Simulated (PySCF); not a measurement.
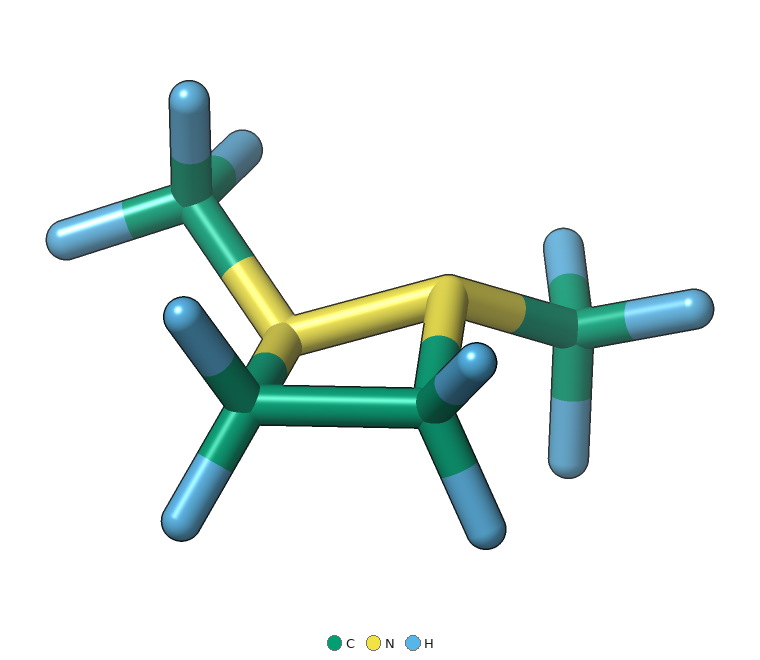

A stick model of a molecule. Every bond is drawn as one stick, whatever its order.

Computed geometry: PBE0-D3(BJ)/def2-SVP optimisation. No frequency run is at hand to confirm it as a minimum.

What does the picture show?

Formula C₄H₁₀N₂. SMILES: `CN1CCN1C`. Independent rings (smallest set): 1 of 4 members. The point group is C2. Coordination, clear cases only: 2 C tetrahedral; 2 N trigonal pyramidal.

More results for the same structure follow; atom numbers are the same in all pictures, views and colours differ.

NMR shielding

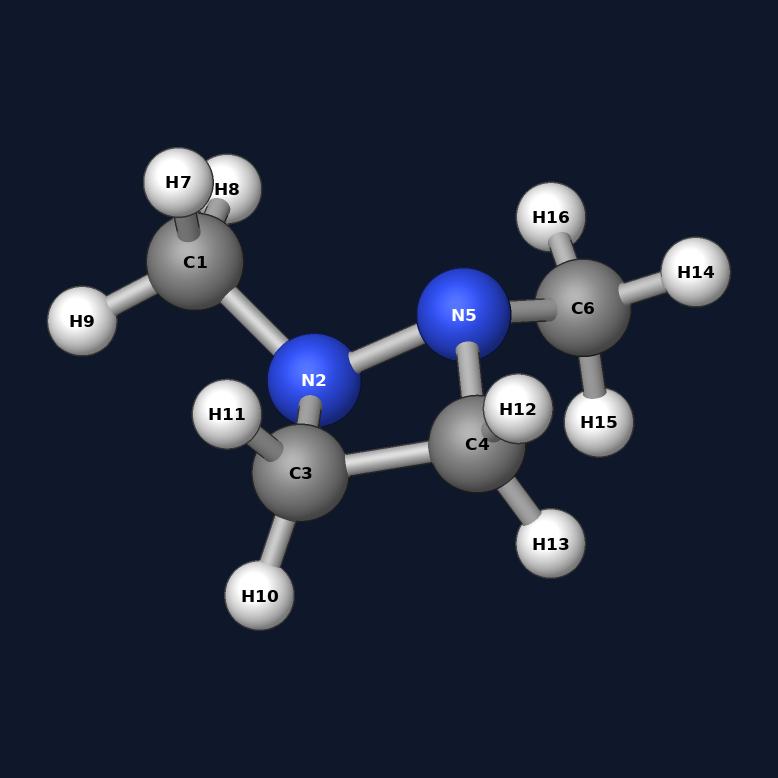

No frequency run is at hand to confirm it as a minimum. Properties computed with GIAO PBE0/pcSseg-1 NMR shielding, non-relativistic, IEF-PCM acetonitrile (PySCF 2.14.0). Principal shieldings σ11 ≤ σ22 ≤ σ33, span Ω = σ33 − σ11, skew κ = 3(σiso − σ22)/Ω.

Give the shielding tensors of the N atoms.

```csv
atom,σ11,σ22,σ33,σiso,Ω,κ
"N2, N5",80.0,106.3,259.6,148.6,179.6,0.71
```

Shieldings and span in ppm.

Ring current

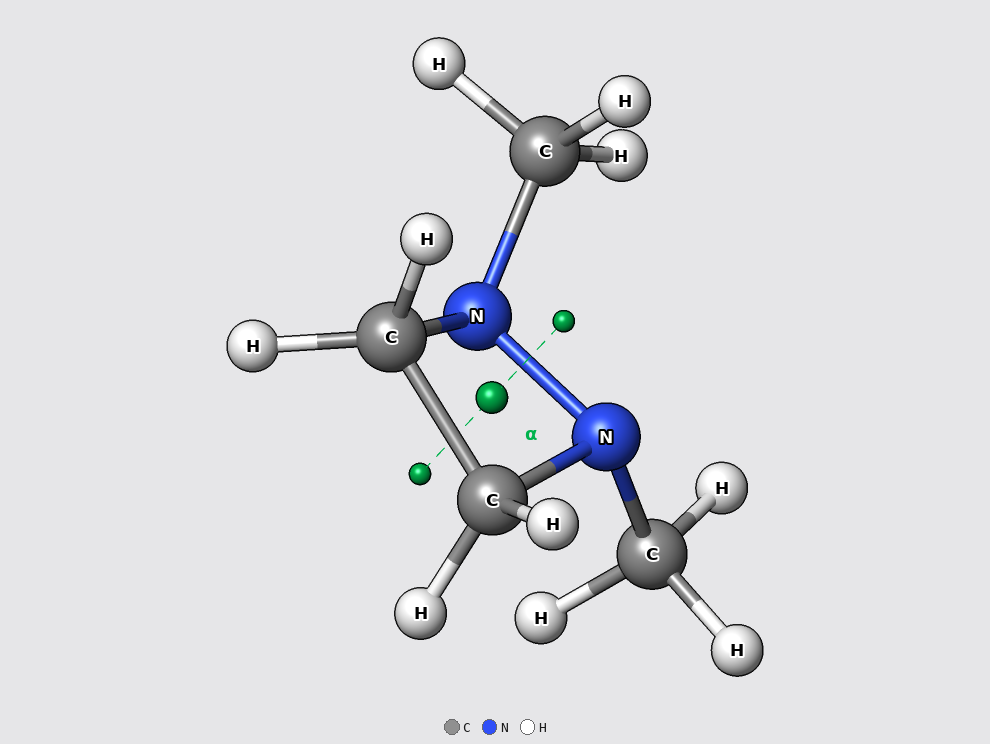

The small points mark where nucleus-independent chemical shifts (NICS) were computed: at the centre of each lettered ring and 1 Å above and below it. No frequency run is at hand to confirm it as a minimum. Properties computed with GIAO PBE0/pcSseg-1 NMR shielding, non-relativistic, IEF-PCM benzene (PySCF 2.14.0).

Give NICS(0), NICS(1) and the out-of-plane component NICS(1)zz for each ring (means of the two sides).

```tsv
ring	members	NICS(0)	NICS(1)	NICS(1)zz
α	C2N2	−6.3	−1.2	2.6
```

Values in ppm.

Electronic properties

No frequency run is at hand to confirm it as a minimum. Level of theory: CAM-B3LYP/def2-SVPD in benzene (IEF-PCM) (PySCF 2.14.0). Excitations: vertical, linear response.

Estimate the brightest of the 6 lowest singlets.

6.94 eV.

Give the HOMO energy (Kohn–Sham orbital) at this level.

−7.09 eV.

What is the lowest vertical singlet excitation?

5.91 eV.

Estimate the dipole moment.

0.81 D.

Quadrupole coupling

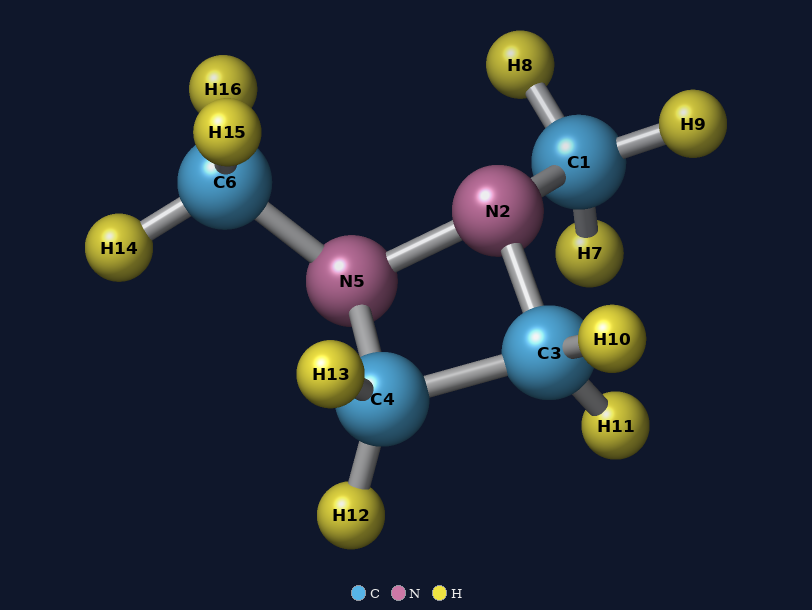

No frequency run is at hand to confirm it as a minimum. Electric field gradients from the ground-state density, PBE0/pcSseg-1 in acetonitrile (IEF-PCM) (PySCF 2.14.0), non-relativistic apart from any core potentials.

Give the largest field-gradient component, the quadrupole coupling constant and the asymmetry for 14N at N2 (Q = 20.44 mb), 2H at H7 (Q = 2.86 mb), 2H at H8 (Q = 2.86 mb), 2H at H9 (Q = 2.86 mb), 2H at H10 (Q = 2.86 mb).

```
atom  V_zz (a.u.)  e²qQ/h (MHz)     η
  N2       −1.337         −6.42  0.35
  H7        0.272         0.183  0.07
  H8        0.288         0.194  0.06
  H9        0.287         0.193  0.05
 H10        0.287         0.193  0.03
```

Wall times with 16 atoms in the input: PBE0/pcSseg-1 NMR shielding (2 runs), 21 to 23 s each; PBE0-D3(BJ)/def2-SVP geometry optimisation, 38 s; TDDFT CAM-B3LYP/def2-SVPD, 41 s. They ran on one thread (processor not recorded). The times give a sense of scale, and aren't a controlled comparison.
